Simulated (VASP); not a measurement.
NiSi₆₄: geometry relaxation (part 1 of 5)

NiSi₆₄ (defect cell, 65 atoms in the cell), computed with Kohn-Sham DFT of a periodic cell, LDA, VASP PAW LDA potentials, recommended (VASP 6.6.1).

The run did not end well.

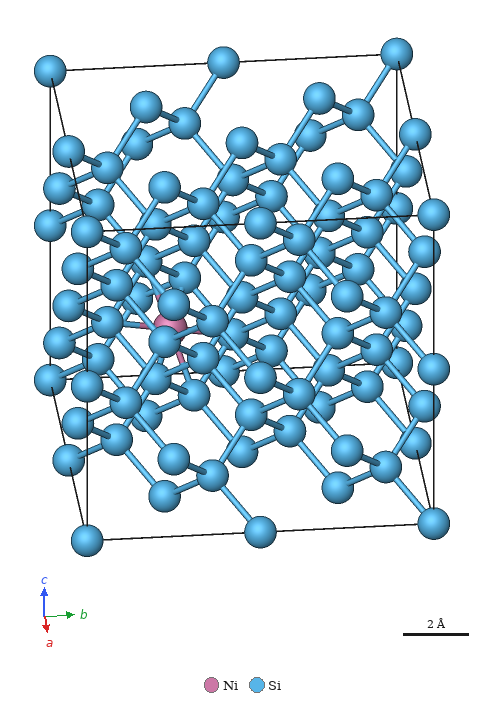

The structure as given in the input (ball-and-stick view of the cell of the calculation, seen at an oblique angle).

**INCAR**
```
SYSTEM = Si64Ni
PREC     = Accurate       ! precision mode
ENCUT    = 520            ! plane-wave cutoff, eV
EDIFF    = 1E-6           ! SCF threshold, eV
ISMEAR   = 0              ! smearing method
SIGMA    = 0.03           ! smearing width, eV
LREAL    = .FALSE.        ! projectors in reciprocal space
LASPH    = .TRUE.         ! aspherical terms in the spheres
NELM     = 100            ! most SCF steps
ALGO     = Normal         ! electronic algorithm
ISIF     = 2              ! what is computed and relaxed
LWAVE    = .FALSE.        ! write WAVECAR
LCHARG   = .FALSE.        ! write CHGCAR
IBRION   = 2              ! ionic algorithm
NSW      = 40             ! ionic steps
EDIFFG   = -0.02          ! ionic threshold
```

**KPOINTS**
```
regular mesh
0
G
  2 2 2
  0 0 0
```

**POSCAR**
```
Si64Ni
1.0
   10.8620000000      0.0000000000      0.0000000000
    0.0000000000     10.8620000000      0.0000000000
    0.0000000000      0.0000000000     10.8620000000
Ni Si
1 64
Direct
    0.3125000000      0.3125000000      0.3125000000
    0.5000000000      0.2500000000      0.2500000000
    0.2500000000      0.5000000000      0.2500000000
    0.2500000000      0.2500000000      0.5000000000
    0.1250000000      0.3750000000      0.3750000000
    0.3750000000      0.1250000000      0.3750000000
    0.3750000000      0.3750000000      0.1250000000
    0.5000000000      0.5000000000      0.5000000000
    0.0000000000      0.2500000000      0.2500000000
    0.2500000000      0.0000000000      0.2500000000
    0.2500000000      0.2500000000      0.0000000000
    0.1250000000      0.1250000000      0.1250000000
    0.6250000000      0.3750000000      0.3750000000
    0.3750000000      0.6250000000      0.3750000000
    0.3750000000      0.3750000000      0.6250000000
    0.0000000000      0.5000000000      0.5000000000
    0.5000000000      0.0000000000      0.5000000000
    0.5000000000      0.5000000000      0.0000000000
    0.1250000000      0.1250000000      0.6250000000
    0.1250000000      0.6250000000      0.1250000000
    0.6250000000      0.1250000000      0.1250000000
    0.0000000000      0.0000000000      0.5000000000
    0.0000000000      0.5000000000      0.0000000000
    0.5000000000      0.0000000000      0.0000000000
    0.5000000000      0.2500000000      0.7500000000
    0.5000000000      0.7500000000      0.2500000000
    0.2500000000      0.5000000000      0.7500000000
    0.7500000000      0.5000000000      0.2500000000
    0.2500000000      0.7500000000      0.5000000000
    0.7500000000      0.2500000000      0.5000000000
    0.1250000000      0.6250000000      0.6250000000
    0.6250000000      0.1250000000      0.6250000000
    0.6250000000      0.6250000000      0.1250000000
    0.1250000000      0.3750000000      0.8750000000
    0.1250000000      0.8750000000      0.3750000000
    0.3750000000      0.1250000000      0.8750000000
    0.8750000000      0.1250000000      0.3750000000
    0.3750000000      0.8750000000      0.1250000000
    0.8750000000      0.3750000000      0.1250000000
    0.0000000000      0.0000000000      0.0000000000
    0.0000000000      0.2500000000      0.7500000000
    0.0000000000      0.7500000000      0.2500000000
    0.2500000000      0.0000000000      0.7500000000
    0.7500000000      0.0000000000      0.2500000000
    0.2500000000      0.7500000000      0.0000000000
    0.7500000000      0.2500000000      0.0000000000
    0.6250000000      0.6250000000      0.6250000000
    0.6250000000      0.3750000000      0.8750000000
    0.6250000000      0.8750000000      0.3750000000
    0.3750000000      0.6250000000      0.8750000000
    0.8750000000      0.6250000000      0.3750000000
    0.3750000000      0.8750000000      0.6250000000
    0.8750000000      0.3750000000      0.6250000000
    0.5000000000      0.7500000000      0.7500000000
    0.7500000000      0.5000000000      0.7500000000
    0.7500000000      0.7500000000      0.5000000000
    0.1250000000      0.8750000000      0.8750000000
    0.8750000000      0.1250000000      0.8750000000
    0.8750000000      0.8750000000      0.1250000000
    0.0000000000      0.7500000000      0.7500000000
    0.7500000000      0.0000000000      0.7500000000
    0.7500000000      0.7500000000      0.0000000000
    0.6250000000      0.8750000000      0.8750000000
    0.8750000000      0.6250000000      0.8750000000
    0.8750000000      0.8750000000      0.6250000000
```

Run as:
```bash
cat potpaw_LDA.64/Ni/POTCAR potpaw_LDA.64/Si/POTCAR > POTCAR
mpirun -np 1 vasp_std > vasp.out
```

**OSZICAR**
```
N       E                     dE             d eps       ncg     rms          rms(c)
DAV:   1     0.797900525369E+03    0.79790E+03   -0.10234E+05  1328   0.134E+03
DAV:   2    -0.281974757079E+03   -0.10799E+04   -0.10129E+04  1464   0.207E+02
DAV:   3    -0.392815138897E+03   -0.11084E+03   -0.10804E+03  1696   0.605E+01
DAV:   4    -0.396206438069E+03   -0.33913E+01   -0.33665E+01  1616   0.135E+01
DAV:   5    -0.396342765061E+03   -0.13633E+00   -0.13607E+00  1792   0.274E+00    0.305E+01
DAV:   6    -0.391909419081E+03    0.44333E+01   -0.34818E+01  1922   0.270E+01    0.224E+01
DAV:   7    -0.392434115316E+03   -0.52470E+00   -0.49956E+01  1800   0.495E+01    0.353E+01
DAV:   8    -0.389359035190E+03    0.30751E+01   -0.73826E+01  1876   0.264E+01    0.109E+01
DAV:   9    -0.388201215446E+03    0.11578E+01   -0.81149E+00  1992   0.131E+01    0.657E+00
DAV:  10    -0.387930387010E+03    0.27083E+00   -0.89061E-01  2040   0.277E+00    0.541E+00
DAV:  11    -0.387532611975E+03    0.39778E+00   -0.27454E-01  1888   0.391E+00    0.426E+00
DAV:  12    -0.387549485162E+03   -0.16873E-01   -0.14166E-01  1504   0.712E-01    0.413E+00
DAV:  13    -0.387525567793E+03    0.23917E-01   -0.42248E-03  2112   0.388E-01    0.402E+00
DAV:  14    -0.387294259572E+03    0.23131E+00   -0.32486E-01  1968   0.450E+00    0.343E+00
DAV:  15    -0.387430623673E+03   -0.13636E+00   -0.17723E+00  1968   0.830E+00    0.679E+00
DAV:  16    -0.387465908350E+03   -0.35285E-01   -0.55078E-01  1496   0.143E+00    0.757E+00
DAV:  17    -0.387458318759E+03    0.75896E-02   -0.10634E-02  1984   0.240E-01    0.754E+00
DAV:  18    -0.387453734552E+03    0.45842E-02   -0.47146E-04  1656   0.595E-02    0.748E+00
DAV:  19    -0.387406641246E+03    0.47093E-01   -0.11640E-02  1760   0.381E-01    0.699E+00
DAV:  20    -0.387768312935E+03   -0.36167E+00   -0.28519E-01  1904   0.236E+00    0.106E+01
DAV:  21    -0.387565754018E+03    0.20256E+00   -0.90000E-02  1762   0.117E+00    0.920E+00
DAV:  22    -0.387598399310E+03   -0.32645E-01   -0.10089E-02  2000   0.505E-01    0.954E+00
DAV:  23    -0.387592258498E+03    0.61408E-02   -0.25350E-03  1888   0.123E-01    0.946E+00
DAV:  24    -0.387582904077E+03    0.93544E-02   -0.21401E-03  1832   0.142E-01    0.931E+00
DAV:  25    -0.387535214923E+03    0.47689E-01   -0.62218E-03  1618   0.182E-01    0.863E+00
DAV:  26    -0.387529315077E+03    0.58998E-02   -0.18847E-03  1672   0.914E-02    0.846E+00
DAV:  27    -0.387509212186E+03    0.20103E-01   -0.14922E-03  1936   0.179E-01    0.827E+00
DAV:  28    -0.387380738901E+03    0.12847E+00   -0.57084E-02  1912   0.104E+00    0.649E+00
DAV:  29    -0.387238619210E+03    0.14212E+00   -0.17259E-01  1920   0.174E+00    0.351E+00
DAV:  30    -0.387213545882E+03    0.25073E-01   -0.60886E-02  1944   0.753E-01    0.219E+00
DAV:  31    -0.387205906404E+03    0.76395E-02   -0.34336E-03  1920   0.239E-01    0.173E+00
DAV:  32    -0.387197697617E+03    0.82088E-02   -0.58659E-03  1904   0.379E-01    0.114E+00
DAV:  33    -0.387193411295E+03    0.42863E-02   -0.83072E-03  1904   0.382E-01    0.575E-01
DAV:  34    -0.387192677431E+03    0.73386E-03   -0.32325E-03  1928   0.189E-01    0.244E-01
DAV:  35    -0.387192609577E+03    0.67854E-04   -0.16846E-04  1720   0.246E-02    0.219E-01
DAV:  36    -0.387192491071E+03    0.11851E-03   -0.78142E-05  1816   0.289E-02    0.164E-01
DAV:  37    -0.387192394376E+03    0.96695E-04   -0.13464E-04  1920   0.556E-02    0.893E-02
DAV:  38    -0.387192385735E+03    0.86409E-05   -0.27669E-05  1520   0.102E-02    0.671E-02
DAV:  39    -0.387192386829E+03   -0.10939E-05   -0.89917E-07   968   0.507E-03    0.640E-02
DAV:  40    -0.387192381139E+03    0.56901E-05   -0.34783E-06  1320   0.494E-03    0.548E-02
DAV:  41    -0.387192371133E+03    0.10006E-04   -0.74168E-06  1616   0.142E-02    0.325E-02
DAV:  42    -0.387192366391E+03    0.47420E-05   -0.97549E-06  1776   0.114E-02    0.144E-02
DAV:  43    -0.387192365452E+03    0.93921E-06   -0.14250E-06   992   0.490E-03
   1 F= -.38719237E+03 E0= -.38719237E+03  d E =-.387192E+03
       N       E                     dE             d eps       ncg     rms          rms(c)
DAV:   1    -0.387294608513E+03   -0.10224E+00   -0.40203E+00  1460   0.421E+00    0.110E+00
DAV:   2    -0.387343990364E+03   -0.49382E-01   -0.60135E-01  1760   0.356E+00    0.138E+00
DAV:   3    -0.387326021547E+03    0.17969E-01   -0.13080E-01  1888   0.215E+00    0.762E-01
DAV:   4    -0.387324130684E+03    0.18909E-02   -0.12731E-02  1888   0.364E-01    0.507E-01
DAV:   5    -0.387323467750E+03    0.66293E-03   -0.69588E-03  1824   0.373E-01    0.244E-01
DAV:   6    -0.387323083528E+03    0.38422E-03   -0.46081E-03  1936   0.347E-01    0.617E-02
DAV:   7    -0.387323094748E+03   -0.11219E-04   -0.23348E-04  1552   0.318E-02    0.298E-02
DAV:   8    -0.387323082308E+03    0.12439E-04   -0.57525E-05  1544   0.160E-02    0.159E-02
DAV:   9    -0.387323081564E+03    0.74455E-06   -0.28372E-05  1680   0.263E-02    0.529E-03
DAV:  10    -0.387323081558E+03    0.60536E-08   -0.15941E-06  1016   0.405E-03
   2 F= -.38732308E+03 E0= -.38732308E+03  d E =-.130716E+00
       N       E                     dE             d eps       ncg     rms          rms(c)
DAV:   1    -0.387323244067E+03   -0.16250E-03   -0.59416E-03  1464   0.159E-01    0.432E-02
DAV:   2    -0.387323313077E+03   -0.69011E-04   -0.83722E-04  1752   0.131E-01    0.505E-02
DAV:   3    -0.387323290037E+03    0.23041E-04   -0.19546E-04  1864   0.798E-02    0.275E-02
DAV:   4    -0.387323286110E+03    0.39264E-05   -0.19201E-05  1728   0.193E-02    0.161E-02
DAV:   5    -0.387323285270E+03    0.84023E-06   -0.86801E-06  1728   0.101E-02
   3 F= -.38732329E+03 E0= -.38732329E+03  d E =-.130920E+00
       N       E                     dE             d eps       ncg     rms          rms(c)
DAV:   1    -0.387337507885E+03   -0.14222E-01   -0.22670E-01  1372   0.937E-01    0.296E-01
DAV:   2    -0.387339036002E+03   -0.15281E-02   -0.18346E-02  1616   0.294E-01    0.107E-01
DAV:   3    -0.387338936178E+03    0.99824E-04   -0.10837E-03  1944   0.164E-01    0.842E-02
DAV:   4    -0.387338943266E+03   -0.70879E-05   -0.13244E-03  1904   0.201E-01    0.903E-02
DAV:   5    -0.387338854466E+03    0.88800E-04   -0.41297E-04  1992   0.115E-01    0.168E-02
DAV:   6    -0.387338856062E+03   -0.15961E-05   -0.66300E-05  1848   0.216E-02    0.153E-02
DAV:   7    -0.387338854758E+03    0.13043E-05   -0.84019E-06  1464   0.159E-02    0.802E-03
DAV:   8    -0.387338854525E+03    0.23238E-06   -0.28228E-06  1216   0.443E-03
   4 F= -.38733885E+03 E0= -.38733885E+03  d E =-.155693E-01
       N       E                     dE             d eps       ncg     rms          rms(c)
DAV:   1    -0.387341590559E+03   -0.27358E-02   -0.12338E-01  1384   0.692E-01    0.218E-01
DAV:   2    -0.387342426254E+03   -0.83570E-03   -0.10010E-02  1632   0.220E-01    0.820E-02
DAV:   3    -0.387342388038E+03    0.38216E-04   -0.80773E-04  1912   0.150E-01    0.725E-02
DAV:   4    -0.387342362824E+03    0.25214E-04   -0.77904E-04  1888   0.155E-01    0.595E-02
DAV:   5    -0.387342325821E+03    0.37003E-04   -0.16427E-04  1984   0.678E-02    0.136E-02
DAV:   6    -0.387342325923E+03   -0.10281E-06   -0.37803E-05  1888   0.195E-02    0.111E-02
DAV:   7    -0.387342325304E+03    0.61960E-06   -0.41912E-06  1352   0.108E-02
   5 F= -.38734233E+03 E0= -.38734233E+03  d E =-.190400E-01
       N       E                     dE             d eps       ncg     rms          rms(c)
DAV:   1    -0.387345969315E+03   -0.36434E-02   -0.92657E-02  1372   0.581E-01    0.172E-01
DAV:   2    -0.387346534905E+03   -0.56559E-03   -0.67589E-03  1632   0.200E-01    0.676E-02
DAV:   3    -0.387346492260E+03    0.42646E-04   -0.43012E-04  1920   0.923E-02    0.570E-02
DAV:   4    -0.387346488797E+03    0.34620E-05   -0.44518E-04  1872   0.119E-01    0.499E-02
DAV:   5    -0.387346459530E+03    0.29267E-04   -0.16061E-04  1944   0.659E-02    0.944E-03
DAV:   6    -0.387346459955E+03   -0.42525E-06   -0.18079E-05  1824   0.111E-02    0.861E-03
DAV:   7    -0.387346459701E+03    0.25489E-06   -0.25271E-06  1104   0.712E-03
   6 F= -.38734646E+03 E0= -.38734646E+03  d E =-.413440E-02
       N       E                     dE             d eps       ncg     rms          rms(c)
DAV:   1    -0.387347110894E+03   -0.65094E-03   -0.50807E-02  1380   0.431E-01    0.128E-01
DAV:   2    -0.387347420195E+03   -0.30930E-03   -0.36910E-03  1600   0.145E-01    0.488E-02
DAV:   3    -0.387347396523E+03    0.23672E-04   -0.21443E-04  1912   0.627E-02    0.401E-02
DAV:   4    -0.387347397535E+03   -0.10121E-05   -0.23591E-04  1864   0.864E-02    0.380E-02
DAV:   5    -0.387347380405E+03    0.17130E-04   -0.96789E-05  1928   0.519E-02    0.688E-03
```

**Parts of OUTCAR**
```
SYSTEM = Si64Ni
   PREC = Accurate
   ENCUT = 520
   EDIFF = 1E-6
   ISMEAR = 0
   LREAL = .FALSE.
   LASPH = .TRUE.
   NELM = 100
   ISIF = 2
   IBRION = 2
   NSW = 40
   EDIFFG = -0.02

 ion  position               nearest neighbor table
   1  0.312  0.312  0.312-   2 2.25   3 2.25   4 2.25   5 2.25   6 2.25   7 2.25
   2  0.500  0.250  0.250-   1 2.25   6 2.35   7 2.35  13 2.35  21 2.35
   3  0.250  0.500  0.250-   1 2.25   5 2.35   7 2.35  14 2.35  20 2.35
   4  0.250  0.250  0.500-   1 2.25   5 2.35   6 2.35  15 2.35  19 2.35
   5  0.125  0.375  0.375-   1 2.25   3 2.35   4 2.35   9 2.35  16 2.35
   6  0.375  0.125  0.375-   1 2.25   2 2.35   4 2.35  10 2.35  17 2.35
   7  0.375  0.375  0.125-   1 2.25   2 2.35   3 2.35  11 2.35  18 2.35
   8  0.500  0.500  0.500-  13 2.35  14 2.35  15 2.35  47 2.35
   9  0.000  0.250  0.250-   5 2.35  12 2.35  37 2.35  39 2.35
  10  0.250  0.000  0.250-   6 2.35  12 2.35  35 2.35  38 2.35
  11  0.250  0.250  0.000-   7 2.35  12 2.35  34 2.35  36 2.35
  12  0.125  0.125  0.125-   9 2.35  10 2.35  11 2.35  40 2.35
  13  0.625  0.375  0.375-   2 2.35   8 2.35  28 2.35  30 2.35
  14  0.375  0.625  0.375-   3 2.35   8 2.35  26 2.35  29 2.35
  15  0.375  0.375  0.625-   4 2.35   8 2.35  25 2.35  27 2.35
  16  0.000  0.500  0.500-   5 2.35  31 2.35  51 2.35  53 2.35
  17  0.500  0.000  0.500-   6 2.35  32 2.35  49 2.35  52 2.35
  18  0.500  0.500  0.000-   7 2.35  33 2.35  48 2.35  50 2.35
  19  0.125  0.125  0.625-   4 2.35  22 2.35  41 2.35  43 2.35
  20  0.125  0.625  0.125-   3 2.35  23 2.35  42 2.35  45 2.35
  21  0.625  0.125  0.125-   2 2.35  24 2.35  44 2.35  46 2.35
  22  0.000  0.000  0.500-  19 2.35  35 2.35  37 2.35  65 2.35
  23  0.000  0.500  0.000-  20 2.35  34 2.35  39 2.35  64 2.35
  24  0.500  0.000  0.000-  21 2.35  36 2.35  38 2.35  63 2.35
  25  0.500  0.250  0.750-  15 2.35  32 2.35  36 2.35  48 2.35
  26  0.500  0.750  0.250-  14 2.35  33 2.35  38 2.35  49 2.35
  27  0.250  0.500  0.750-  15 2.35  31 2.35  34 2.35  50 2.35
  28  0.750  0.500  0.250-  13 2.35  33 2.35  39 2.35  51 2.35
  29  0.250  0.750  0.500-  14 2.35  31 2.35  35 2.35  52 2.35
  30  0.750  0.250  0.500-  13 2.35  32 2.35  37 2.35  53 2.35
  31  0.125  0.625  0.625-  16 2.35  27 2.35  29 2.35  60 2.35
  32  0.625  0.125  0.625-  17 2.35  25 2.35  30 2.35  61 2.35
  33  0.625  0.625  0.125-  18 2.35  26 2.35  28 2.35  62 2.35
  34  0.125  0.375  0.875-  11 2.35  23 2.35  27 2.35  41 2.35
  35  0.125  0.875  0.375-  10 2.35  22 2.35  29 2.35  42 2.35
  36  0.375  0.125  0.875-  11 2.35  24 2.35  25 2.35  43 2.35
  37  0.875  0.125  0.375-   9 2.35  22 2.35  30 2.35  44 2.35
  38  0.375  0.875  0.125-  10 2.35  24 2.35  26 2.35  45 2.35
  39  0.875  0.375  0.125-   9 2.35  23 2.35  28 2.35  46 2.35
  40  0.000  0.000  0.000-  12 2.35  57 2.35  58 2.35  59 2.35
  41  0.000  0.250  0.750-  19 2.35  34 2.35  53 2.35  58 2.35
  42  0.000  0.750  0.250-  20 2.35  35 2.35  51 2.35  59 2.35
  43  0.250  0.000  0.750-  19 2.35  36 2.35  52 2.35  57 2.35
  44  0.750  0.000  0.250-  21 2.35  37 2.35  49 2.35  59 2.35
  45  0.250  0.750  0.000-  20 2.35  38 2.35  50 2.35  57 2.35
  46  0.750  0.250  0.000-  21 2.35  39 2.35  48 2.35  58 2.35
  47  0.625  0.625  0.625-   8 2.35  54 2.35  55 2.35  56 2.35
  48  0.625  0.375  0.875-  18 2.35  25 2.35  46 2.35  55 2.35
  49  0.625  0.875  0.375-  17 2.35  26 2.35  44 2.35  56 2.35
  50  0.375  0.625  0.875-  18 2.35  27 2.35  45 2.35  54 2.35
  51  0.875  0.625  0.375-  16 2.35  28 2.35  42 2.35  56 2.35
  52  0.375  0.875  0.625-  17 2.35  29 2.35  43 2.35  54 2.35
  53  0.875  0.375  0.625-  16 2.35  30 2.35  41 2.35  55 2.35
  54  0.500  0.750  0.750-  47 2.35  50 2.35  52 2.35  63 2.35
  55  0.750  0.500  0.750-  47 2.35  48 2.35  53 2.35  64 2.35
  56  0.750  0.750  0.500-  47 2.35  49 2.35  51 2.35  65 2.35
  57  0.125  0.875  0.875-  40 2.35  43 2.35  45 2.35  60 2.35
  58  0.875  0.125  0.875-  40 2.35  41 2.35  46 2.35  61 2.35
  59  0.875  0.875  0.125-  40 2.35  42 2.35  44 2.35  62 2.35
  60  0.000  0.750  0.750-  31 2.35  57 2.35  64 2.35  65 2.35
  61  0.750  0.000  0.750-  32 2.35  58 2.35  63 2.35  65 2.35
  62  0.750  0.750  0.000-  33 2.35  59 2.35  63 2.35  64 2.35
  63  0.625  0.875  0.875-  24 2.35  54 2.35  61 2.35  62 2.35
  64  0.875  0.625  0.875-  23 2.35  55 2.35  60 2.35  62 2.35
  65  0.875  0.875  0.625-  22 2.35  56 2.35  60 2.35  61 2.35

  LATTYP: Found a simple cubic cell.
 ALAT       =    10.8620000000

  Lattice vectors:

 A1 = (  10.8620000000,   0.0000000000,   0.0000000000)
 A2 = (   0.0000000000,  10.8620000000,   0.0000000000)
 A3 = (   0.0000000000,   0.0000000000,  10.8620000000)

Analysis of symmetry for initial positions (statically):
=====================================================================
 Subroutine PRICEL returns:
 Original cell was already a primitive cell.

 Routine SETGRP: Setting up the symmetry group for a
 simple cubic supercell.

 Subroutine GETGRP returns: Found 12 space group operations
 (whereof  6 operations were pure point group operations)
 out of a pool of 48 trial point group operations.

The static configuration has the point symmetry C_3v.
 The point group associated with its full space group is D_3d.

Analysis of symmetry for dynamics (positions and initial velocities):
=====================================================================
 Subroutine PRICEL returns:
 Original cell was already a primitive cell.

 Routine SETGRP: Setting up the symmetry group for a
 simple cubic supercell.

 Subroutine GETGRP returns: Found 12 space group operations
 (whereof  6 operations were pure point group operations)
 out of a pool of 48 trial point group operations.

The dynamic configuration has the point symmetry C_3v.
 The point group associated with its full space group is D_3d.

 Subroutine INISYM returns: Found 12 space group operations
 (whereof  6 operations are pure point group operations),
 and found     1 'primitive' translations

----------------------------------------------------------------------------------------
```

Cost: the LDA relaxation behind this (65 atoms in its input) was stopped at its time limit after 3.4 h of wall time on one MPI rank of Intel Xeon Platinum 8488C (Sapphire Rapids). The host was shared with other jobs.
